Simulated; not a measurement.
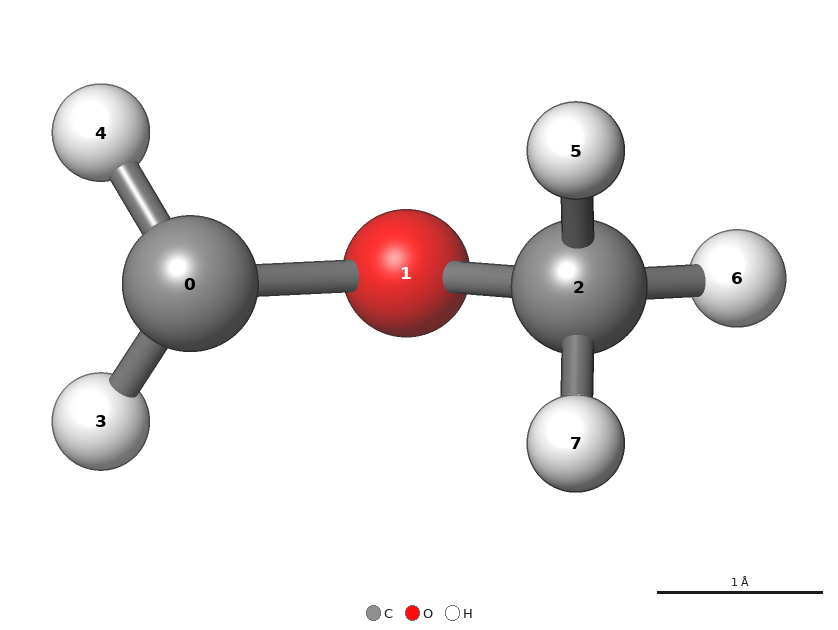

Starting geometry of the run. Atoms are numbered from 0, in the order of the input.

Input:

```yaml
crystal:
  periodic: [false, false, false]
  atoms:
    - {symbol: C, position_ang: [-1.040639, 0.701393, -0.436226]}
    - {symbol: O, position_ang: [0.233750, -0.033906, -0.665514]}
    - {symbol: C, position_ang: [0.747577, -0.538926, 0.528101]}
    - {symbol: H, position_ang: [-1.773354, 0.216384, -1.139719]}
    - {symbol: H, position_ang: [-0.865411, 1.713991, -0.895542]}
    - {symbol: H, position_ang: [0.958476, 0.269856, 1.277480]}
    - {symbol: H, position_ang: [1.701694, -1.080516, 0.299940]}
    - {symbol: H, position_ang: [0.037905, -1.248275, 1.031482]}
basis:
  gaussian: {orbitals: def2-TZVPD}
total_charge: -1
hamiltonian: {xc: pbe0, dispersion: d4}
relax: {f_tol: 0.005, max_steps: 200}
```

It was started with:

```sh
dft run in.yaml --threads 2 --pin off --events-out ev --progress --plain --max-ram 4352MiB
```

Output (its end):

```
mean field -4196.81858440 eV, -154.2302382708 hartree, gradient 1.3e-5 eV, S^2 0.000000; 1 other end points of the search recorded, 0 dependent functions left out
the calculation of the forces begins
reference -4196.81862056 eV, -154.2302395997 hartree; 13, 13 occupied and 146, 146 virtual orbitals, 787 factors
Total energy: -4196.91539067 eV, -154.2337958356 hartree
Atom 0 at    -1.026149     0.693599    -0.442183 Å, force     0.000431    -0.000244    -0.000084 eV/Å
Atom 1 at     0.233522    -0.034462    -0.660983 Å, force    -0.000109     0.000178    -0.000645 eV/Å
Atom 2 at     0.739502    -0.533319     0.523736 Å, force    -0.000163    -0.000026     0.000736 eV/Å
Atom 3 at    -1.758335     0.210757    -1.121177 Å, force    -0.000159     0.000232     0.000210 eV/Å
Atom 4 at    -0.856082     1.699041    -0.878599 Å, force    -0.000305    -0.000019     0.000166 eV/Å
Atom 5 at     0.947457     0.264988     1.258885 Å, force    -0.000119     0.000146    -0.000332 eV/Å
Atom 6 at     1.680603    -1.068409     0.304130 Å, force     0.000558    -0.000385     0.000288 eV/Å
Atom 7 at     0.039480    -1.232196     1.016193 Å, force    -0.000134     0.000118    -0.000339 eV/Å
Dipole moment:     0.705611    -0.428291     0.005468 e Å
```

The PBE0-D4/def2-TZVPD run behind this (8 atoms in its input) took 19 s (wall time) on 2 threads of Intel Xeon Platinum 8488C. The host was shared with other jobs. The program was a development build.
